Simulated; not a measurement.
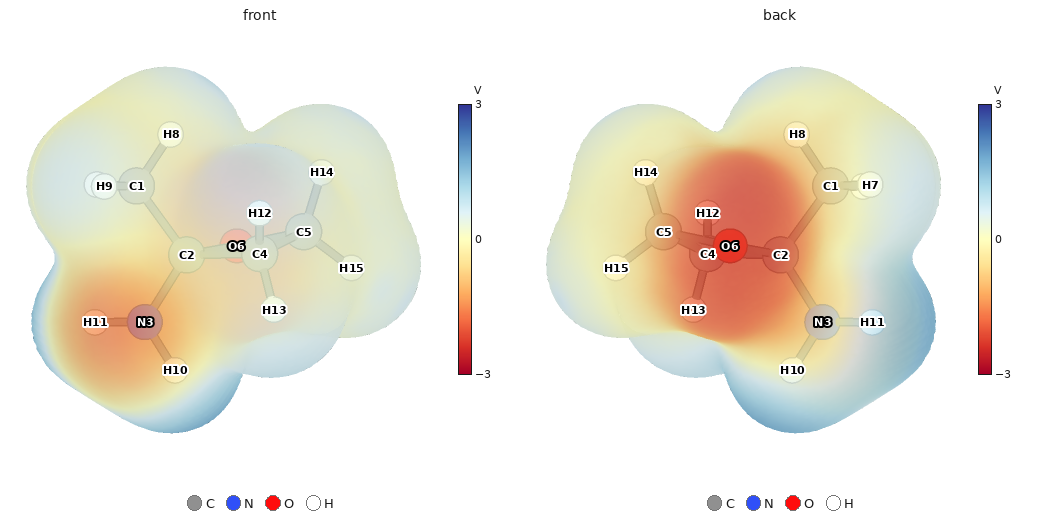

Figure 1: C4H9NO (SMILES CC1(N)CCO1). The electrostatic potential painted on the density surface at 0.002 e/bohr³, seen from the front and from behind; red is negative and blue positive.

Method: RKS PBE/6-31G.

```xyz
15

C    -1.5806    0.1143   -0.7322
C    -0.2439   -0.4043   -0.2184
N    -0.2495   -1.8075   -0.0649
C     0.4078    0.4034    0.9439
C     1.3295    1.0778   -0.0942
O     0.8834    0.1437   -1.1769
H    -1.7983   -0.3187   -1.7244
H    -1.5461    1.2088   -0.8454
H    -2.3970   -0.1518   -0.0389
H     0.6340   -2.2241    0.2270
H    -0.7364   -2.3440   -0.7822
H    -0.2813    1.0530    1.5067
H     0.9377   -0.2522    1.6540
H     1.0689    2.1273   -0.3225
H     2.4155    1.0046    0.0839
```

> Describe the electrostatic potential map.

The most negative region (about −2.2 V) lies over O6, the most positive (about +1.7 V) over H10 and H11. O6 is a likely acceptor of a hydrogen bond.

The PBE/6-31G relaxation behind this (15 atoms in its input) took 1.7 min (wall time) on one thread of Intel Xeon at 2.7 GHz, with a peak memory of 0.17 GiB. The host was shared with other jobs. The program was a development build.
